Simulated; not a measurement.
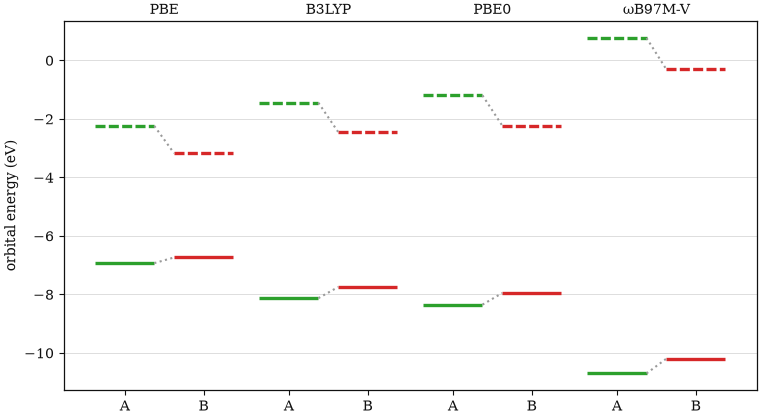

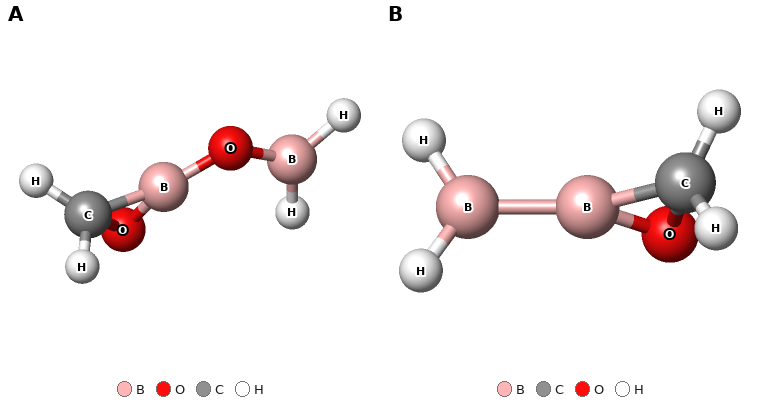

One change: A, CH₄B₂O₂ (SMILES BOB1CO1), becomes B, CH₄B₂O (SMILES BB1CO1). BH₂O (bound through O) on B is replaced by BH₂. HOMO (solid) and LUMO (dashed) computed in def2-TZVPP at PBE0-D4/def2-TZVP geometries, both minima by their frequencies, gas phase. Empty levels above zero depend strongly on the basis.

> What does the change do to HOMO and LUMO?

PBE: the HOMO rises by 0.19 eV, the LUMO falls by 0.93 eV, and the separation goes from 4.69 to 3.57 eV. B3LYP: the HOMO rises by 0.38 eV, the LUMO falls by 1.00 eV, and the separation goes from 6.68 to 5.30 eV. PBE0: the HOMO rises by 0.40 eV, the LUMO falls by 1.03 eV, and the separation goes from 7.15 to 5.73 eV. ωB97M-V: the HOMO rises by 0.50 eV, the LUMO falls by 1.07 eV, and the separation goes from 11.47 to 9.90 eV.

> Do the functionals agree on the effect?

They agree on the direction for both levels; the HOMO shift lies between 0.19 and 0.50 eV and the LUMO shift between −1.07 and −0.93 eV, while the separations themselves differ by up to 6.8 eV between functionals.

Caveats: one conformer of each flexible molecule.
